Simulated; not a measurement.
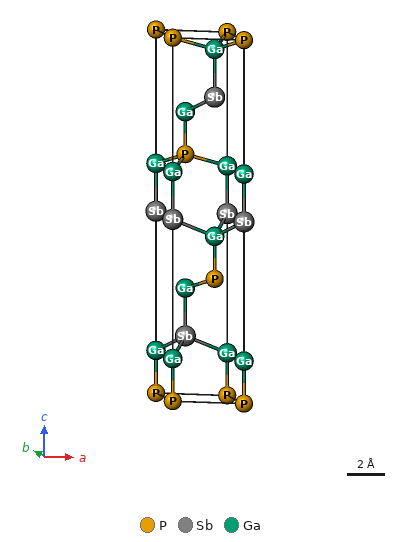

Figure 1. The input geometry (ball-and-stick view of the cell 3 times as large as that of the calculation, set on its symmetry axes, seen slightly off an axis). Near neighbours in the crystal (not all of them lie inside the picture): P has 4 Ga at 2.36 to 2.47 Å; Sb has 4 Ga at 2.57 to 2.65 Å; Ga has 3 P at 2.47 Å and 1 Sb at 2.65 Å; Ga has 1 P at 2.36 Å and 3 Sb at 2.57 Å.

## Run report: Ga$_{2}$SbP, single-point calculation

Ga$_{2}$SbP (R3m, 4 atoms in the cell), set up with density functional or hybrid calculation with the settings of its input, plane waves.

The structure was built on a prototype by a generator; it need not be a known phase. The geometry comes from this level: r2SCAN.

Input
```yaml
crystal:
  lattice:
    - [2.0502117293, 1.1836902938, 6.7118848941]
    - [-2.0502117293, 1.1836902938, 6.7118848941]
    - [0.0, -2.3673805876, 6.7118848941]
  atoms:
    - { symbol: P, position: [0.0003103518, 0.0003103518, 0.0003103518] }
    - { symbol: Sb, position: [0.5004053679, 0.5004053679, 0.5004053679] }
    - { symbol: Ga, position: [0.6319830142, 0.6319830142, 0.6319830142] }
    - { symbol: Ga, position: [0.1173012661, 0.1173012661, 0.1173012661] }
kpoints:
  mp_grid: { grid: [4, 4, 4] }
hamiltonian:
  xc: { exchange: pbe, correlation: pbe, exx: { coeff: -0.2 } }
scf:
  occupations: { method: fermi_dirac, width: 0.02 }
  n_extra_bands: 5
output:
  forces: true
  stress: true
  eigenvalues: true
```

Launched with:
```bash
dft run input.yaml --threads 4 --pin off --max-ram 3686MiB --backend cpu --events-out ev --progress --plain --runs-dir out
```

What the program printed
```
Error: invalid value for `hamiltonian.xc.exx.coeff`: must be finite and in (0, 1]; got -0.2
```

What the run reported

```tsv
quantity	value
outcome	refused by the program
space group (tolerance 0.01 Å)	R3m (160)
hardware	4 CPU threads, shared host
```

Diagnosis

Some settings of this run were drawn to be unusual or wrong. The program refused the input: “invalid value for `hamiltonian.xc.exx.coeff`: must be finite and in (0, 1]; got -0.2”

Cost: the run behind this (4 atoms in its input) lasted 0.02 s of wall time on 4 threads (processor not recorded). The program was a development build.
